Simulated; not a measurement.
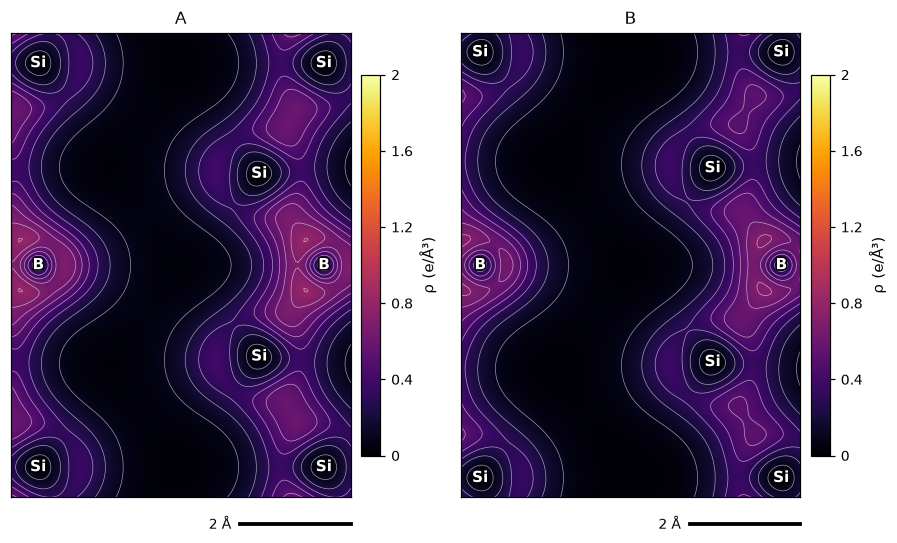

Si$_{7}$B. The valence electron density of two cells that differ in size, on the (011) plane of each (indices in the axes of the calculation cell), at one length scale and on one colour scale: B has 20.1 Å³ an atom and A 17.1.

These are results of an electronic-structure code, DFT PBE, scalar-relativistic, plane waves, PAW, not measurements.

In a PAW calculation such maps are meaningful between the atoms, not at the nuclei.

The larger cell:

```cif
data_structure
_symmetry_space_group_name_H-M 'P 1'
_symmetry_Int_Tables_number 1
_cell_length_a 5.4339
_cell_length_b 5.4339
_cell_length_c 5.4339
_cell_angle_alpha 90.000
_cell_angle_beta 90.000
_cell_angle_gamma 90.000
_cell_volume 160.45
loop_
_atom_site_label
_atom_site_type_symbol
_atom_site_fract_x
_atom_site_fract_y
_atom_site_fract_z
_atom_site_occupancy
Si1 Si 0.22765 0.22765 0.22765 1
Si2 Si 0.00000 0.50000 0.50000 1
Si3 Si 0.50000 0.50000 0.00000 1
Si4 Si 0.50000 0.00000 0.50000 1
Si5 Si 0.77235 0.22765 0.77235 1
Si6 Si 0.77235 0.77235 0.22765 1
Si7 Si 0.22765 0.77235 0.77235 1
B1 B 0.00000 0.00000 0.00000 1
```

The smaller cell: a = 5.157 Å, b = 5.157 Å, c = 5.157 Å, α = 90.00°, β = 90.00°, γ = 90.00°.

> What changes from the larger cell to the smaller?

From the larger cell to the smaller, the shortest Si–Si contact goes from 2.43 to 2.31 Å, and the density at its midpoint from 0.5 to 0.59 e/Å³; Si–B goes from 2.14 to 2.02 Å, and the density at its midpoint from 0.59 to 0.68 e/Å³; the pressure goes from −8 to 7 GPa.

Of two timed runs behind this (PBE relaxation; inputs of 8 atoms), the shorter took 6.2 s of wall time and the longer 6.8 s, on one thread of AMD EPYC 9R45 (Zen 5). Launch command: `dft run input.yaml --threads 1 --pin off --max-ram 2560MiB --backend cpu --events-out ev --progress --plain --runs-dir out`. The hosts were shared with other jobs. The program was a development build.
